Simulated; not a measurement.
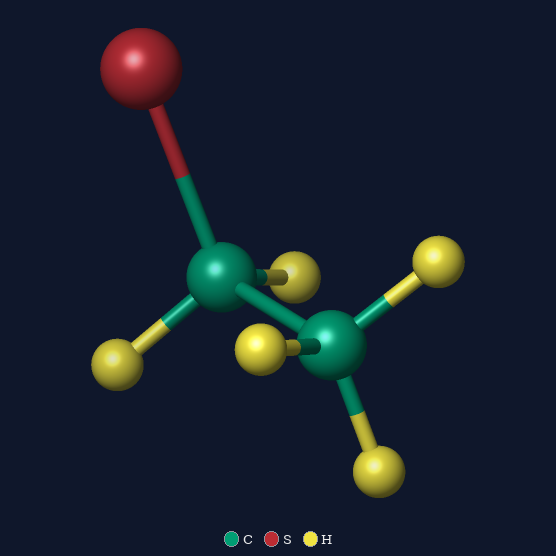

Charge −1, singlet. The geometry was computed by an optimisation with PBE0-D4/def2-TZVPD. No frequency run is at hand to confirm it as a minimum. Level of theory: RKS PBE-D4/def2-TZVPPD.

### Estimate the dispersion correction.

−14.7 kJ/mol.

Time and hardware: the PBE-D4/def2-TZVPPD run behind this (8 atoms in its input) took 2.6 s of wall time on 2 threads of Arm Neoverse V1. The host was shared, so the time is rough. The program was a development build.
